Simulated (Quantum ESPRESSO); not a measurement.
# Bands of BiTeBr along high-symmetry lines

A single layer of BiTeBr with a hexagonal cell, 3.6 Å from its lowest to its highest nuclei; a = 4.349 Å in the plane. The plot shows bands computed with PBE in Quantum ESPRESSO (a plane-wave cutoff of 1197 eV). Dots are the computed points. Zero is the top of the valence band.

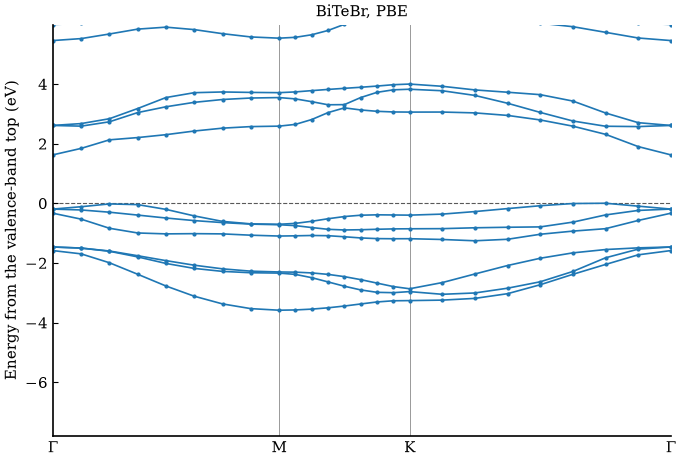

Along this path the valence-band top lies between Γ and K (about 25 % of the way from Γ) and the conduction-band bottom at Γ. The gap between them is 1.62 eV and indirect; the smallest vertical gap is 1.82 eV, at Γ. The uppermost set of filled bands, three in number, spans 1.3 eV on these lines. A gap of 0.2 eV parts them from the next set. Gaps from PBE tend to fall short of measured ones, often by a third or more. Spin–orbit coupling is left out.

| point | highest filled (eV) | lowest empty (eV) | difference (eV) |
| --- | --- | --- | --- |
| Γ | −0.20 | 1.62 | 1.82 |
| M | −0.71 | 2.59 | 3.29 |
| K | −0.40 | 3.06 | 3.46 |

Measured cost of this study's runs, whether or not they are used above (Quantum ESPRESSO's pw.x, PBE, BiTeBr, 3 atoms, cutoff 88 Ry), all on 4 MPI ranks of Arm Neoverse V1, shared host:

| run | k-mesh | wall time |
| --- | --- | --- |
| SCF | 9×9×1 | 80 s |
| bands at fixed density | – | 41 s |

Each time is that of one step. Some steps read the files of earlier runs, which need not all be listed here.

[This study's Quantum ESPRESSO runs used version 7.5.]
